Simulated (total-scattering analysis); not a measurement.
# The surroundings of an atom in liquid W

Liquid W at 3990 K, in a periodic box of 600 atoms; classical molecular dynamics, EAM W potential (Zhou et al., Acta Mater. 49, 4005 (2001)). The density is 17.07 g/cm³. All curves are averages over 8.0 ps. How it was made: 600 atoms placed at random at 17.4 g/cm³, melted at 4990 K for 8 ps, cooled at 50 K/ps.

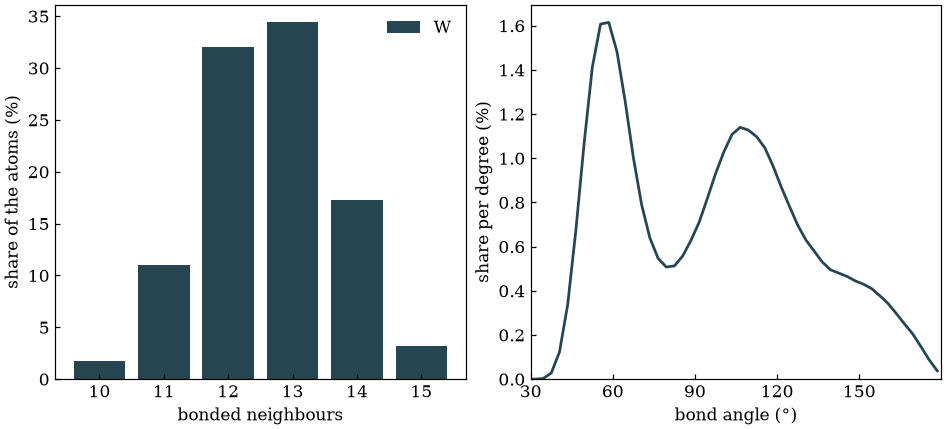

Two atoms count as bonded up to 3.78 Å for W–W, the first minimum of their pair function. W atoms have 12 or 13 neighbours about equally often (32 and 34 %; 12.64 on average). The angles between two bonds at an atom cluster around 57° and 107°. An angle near 60° belongs to three atoms that are all neighbours of one another, as in dense packings.

Unless a measurement is named, the values are calculated.

Cost of the run (LAMMPS, dynamics of 64987 steps in all, W, 600 atoms): 2.6 min of wall time on 1 thread of Intel Xeon Platinum 8375C at 2.90GHz (Ice Lake), shared host.
